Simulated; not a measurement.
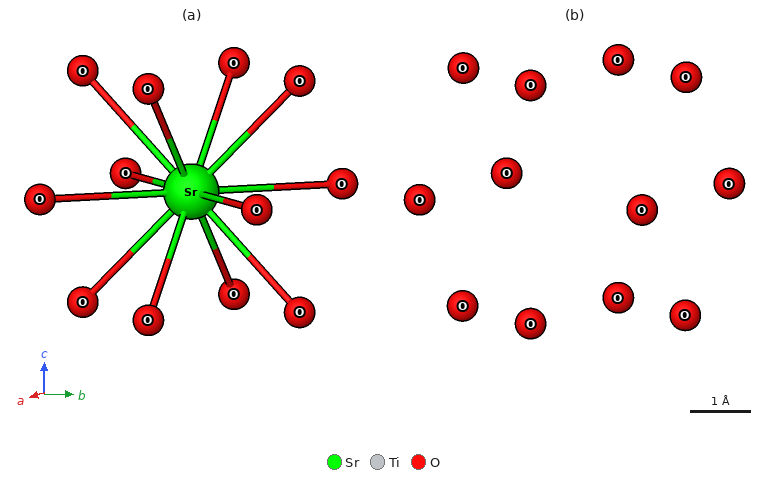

Left: perfect SrTiO3. Right: the same region with one point defect, after relaxing the atoms in a supercell of 40 sites. Style: ball-and-stick. Shown: the atoms within 3.3 Å of one point, slightly off an axis.

The calculation used DFT, PBEsol, PAW, plane waves. Settings: plane-wave cutoff 420 eV; k-point mesh 1 × 1 × 1; mesh shifted by (0.25, 0.25, 0.25); no spin polarisation. Fermi-Dirac smearing of 0.01 eV. The axes drawn are those of the host's conventional cell.

**What kind of defect was made?**

A strontium atom is taken out (a vacancy).

The charge state of the cell is 0.

**What does the relaxation do around it?**

Around the empty Sr site the host had 12 O at 2.75 Å; after relaxation the nearest atoms are 12 O at 2.81 to 2.85 Å, 8 Ti at 3.31 to 3.35 Å. Of the host's atoms, an oxygen atom moves furthest from its site, by 0.10 Å.

Limits of the set-up: the periodic images lie only 7.8 Å apart, so the values are limited by the cell's size.

Time and hardware: the PBEsol relaxation behind this (39 atoms in its input) took 4.4 s on one NVIDIA GB200 GPU, with 8 threads of Arm Neoverse V2. The machine was shared, and the program was a development build.
